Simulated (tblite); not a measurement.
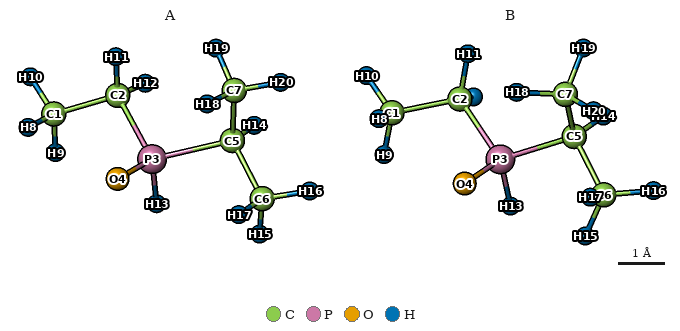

Two geometries of C5H13OP, drawn at one scale. One is the start of a relaxation, the other its converged end. The picture is a ball-and-stick view, seen at a tilt.

All numbers below come from tblite 0.8.0, GFN2-xTB geometry optimisation, gas phase. 

Which one is relaxed?

Answer. Structure A is the relaxed one. After 112 geometry steps the energy has fallen by 68.1 kJ/mol. H20 moves most after the best rigid fit: 1.06 Å. By element the largest moves are H 1.06 Å, P 0.40 Å, O 0.39 Å, C 0.27 Å. Among the contacts that change: C2–P3 1.778 → 1.836 Å, P3–O4 1.516 → 1.464 Å, C1–H8 1.122 → 1.089 Å, P3–C5 1.823 → 1.847 Å. Among the angles between lasting bonds that change: O4–P3–C5 106.4° → 114.5°, C2–P3–H13 109.8° → 102.5°, H15–C6–H16 115.3° → 108.7°. Groups turn about C5–C7 by about 40°, C5–C6 by about 35°, C2–P3 by about 25°.
